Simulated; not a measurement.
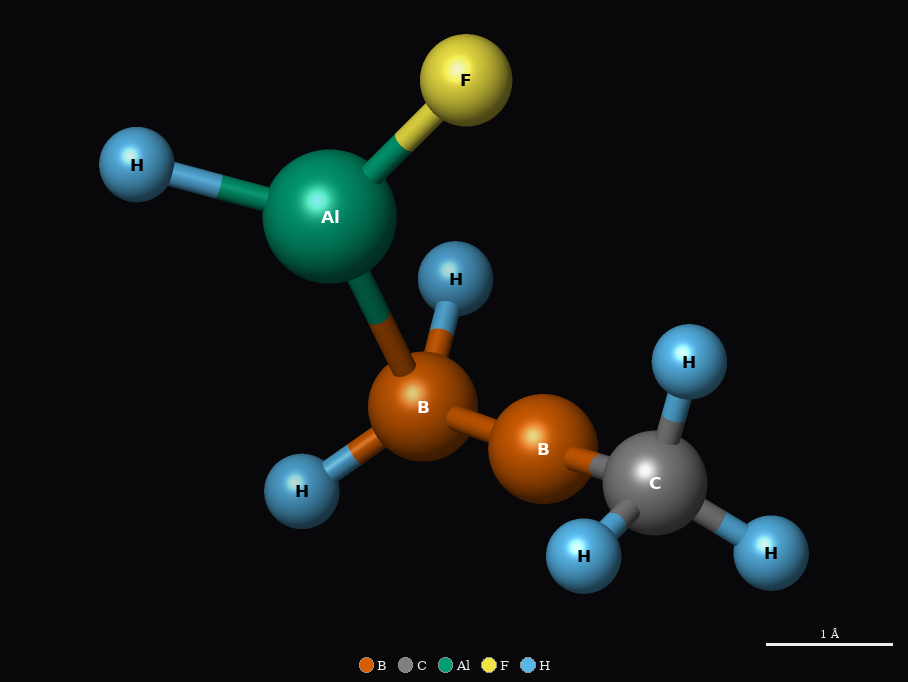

A ball-and-stick model of a molecule.

The computed structure is the end point of a PBE-D4/def2-SVP optimisation. No frequency run is at hand to confirm it as a minimum.

> Give the formula.

CH6AlB2F, 11 atoms: 1 carbon, 6 hydrogen, 1 aluminium, 2 boron and 1 fluorine.

> Count the bonded pairs by element.

3 C–H, 2 B–H, 1 B–B, 1 C–B, 1 Al–F, 1 Al–B, 1 Al–H. Sticks follow a distance rule.

> Which point group does it belong to?

C1.

The calculation behind this (11 atoms in its input) took 38 s on 4 threads (processor not recorded). The program was a development build.
